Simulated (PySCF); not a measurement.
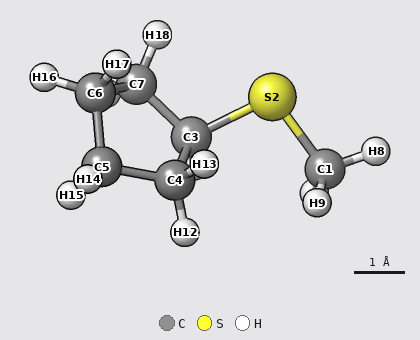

Fig. 1: The structure (ball-and-stick view, seen at a tilt; atoms are numbered from 1 in the order of the input).

**Spin–spin coupling calculation of C6H12S**

C6H12S (cyclopentylmethylsulfide), computed with TPSS/3-21G indirect spin-spin coupling, non-relativistic, gas phase (PySCF 2.14.0).

The run did not end well. The geometry comes from this level: GFN2-xTB.

Input:
```
{"job": {"kind": "j", "xc": "TPSS", "basis": "3-21G", "scf": {"max_cycle": 8}}, "charge": 0, "multiplicity": 1}
C      2.915364    -0.686148    -0.218193
S      1.824893     0.339600     0.806264
C      0.377136     0.445829    -0.313959
C     -0.359481    -0.893888    -0.441612
C     -1.840656    -0.523390    -0.416259
C     -1.885148     0.622114     0.590201
C     -0.647787     1.450241     0.238951
H      3.856229    -0.771677     0.314895
H      2.475080    -1.669581    -0.355135
H      3.073341    -0.198570    -1.176659
H      0.775474     0.779103    -1.274911
H     -0.078105    -1.435311    -1.344440
H     -0.127557    -1.517494     0.423937
H     -2.472338    -1.363404    -0.131891
H     -2.156482    -0.168714    -1.398935
H     -2.801887     1.206311     0.527613
H     -1.795052     0.226165     1.602386
H     -0.252015     1.981451     1.103615
H     -0.890812     2.186612    -0.528168
```

The first line tells a small driver script what to run in PySCF; the rest is the geometry in Å.

Run as:
```bash
OMP_NUM_THREADS=1 python <driver script> task.json out
```

Log:
```
final grid: 143464 points
cycle   1  E = -630.8145638631  dE =  8.783e-02  |g| = 4.302e-01  |ddm| = 4.114e+00
cycle   2  E = -630.7864898889  dE =  2.807e-02  |g| = 5.402e-01  |ddm| = 1.260e+00
cycle   3  E = -630.8654624601  dE = -7.897e-02  |g| = 4.835e-02  |ddm| = 7.608e-01
cycle   4  E = -630.8660204899  dE = -5.580e-04  |g| = 2.595e-02  |ddm| = 1.311e-01
cycle   5  E = -630.8662115881  dE = -1.911e-04  |g| = 5.471e-03  |ddm| = 4.133e-02
cycle   6  E = -630.8662190390  dE = -7.451e-06  |g| = 1.429e-03  |ddm| = 9.455e-03
cycle   7  E = -630.8662196486  dE = -6.096e-07  |g| = 1.899e-04  |ddm| = 2.748e-03
cycle   8  E = -630.8662196579  dE = -9.314e-09  |g| = 8.111e-05  |ddm| = 4.041e-04
SCF not converged, last energy = -630.8662196579
```

What the run reported:

```json
{"quantity": "outcome", "value": "not converged"}
{"quantity": "total energy", "value": "−630.866220 hartree"}
{"quantity": "HOMO", "value": "−4.88 eV"}
{"quantity": "LUMO", "value": "0.88 eV"}
{"quantity": "dipole moment", "value": "1.89 D"}
{"quantity": "hardware", "value": "1 CPU thread, shared host"}
{"quantity": "wall time", "value": "8.8 s"}
{"quantity": "peak memory", "value": "0.49 GiB"}
```

What went wrong:

Some settings of this run were drawn to be unusual or wrong. The run did not converge. At least one of its steps failed, so the values that rest on that step are not results.

Hardware used: one thread of Arm Neoverse V2. The machine was shared with other jobs.
